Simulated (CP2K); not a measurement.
# Core excitations of maleic anhydride at the C K edge

The C K edge of one free molecule of maleic anhydride (C₄H₂O₃), computed by linear-response time-dependent DFT in CP2K (PBE with 45 % exact exchange, aug-cc-pVDZ basis) at a relaxed geometry; the core level is corrected by the GW2X method. Each line is drawn as a Gaussian of 0.4 eV full width. Dashed lines mark the ionisation thresholds.

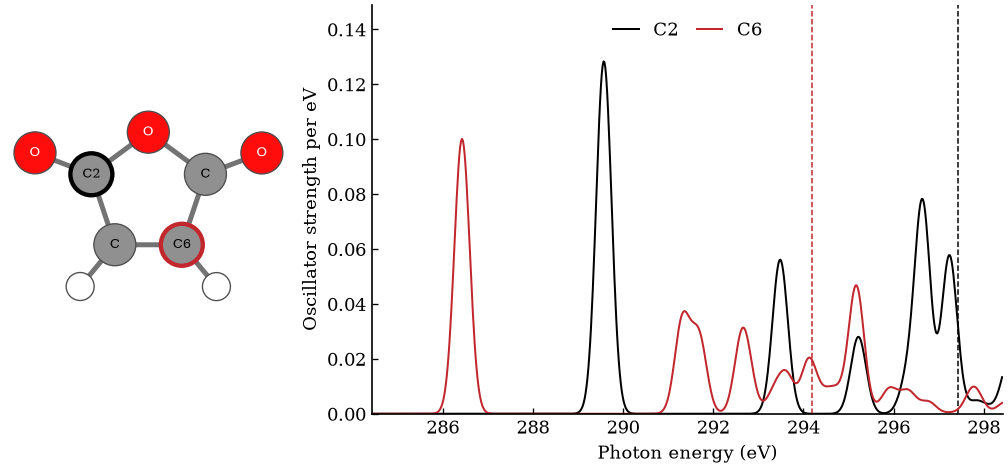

**Which C atom has its first maximum at the lowest photon energy?** C6 (bonded to two C and H), at 286.4 eV.

**How far apart are the first maxima of C6 and C2?** 3.1 eV.

The level of C2 is the deepest: its ionisation energy, 297.4 eV, exceeds that of C6 by 3.2 eV. C2 and C6 stand for several atoms each with the same bonds; the curves are for one atom. C 1s lines computed in this way lie anywhere from about right to 2.5 eV too high, depending on the molecule; vibrations are left out. Past the threshold the finite basis replaces the continuum by separate lines, which shouldn't be read one by one.

Measured cost: 27 s on 4 threads of Arm Neoverse N1, shared host (CP2K, core-level spectrum, PBEh(45%), all-electron, C4H2O3, 9 atoms, basis aug-cc-pVDZ).
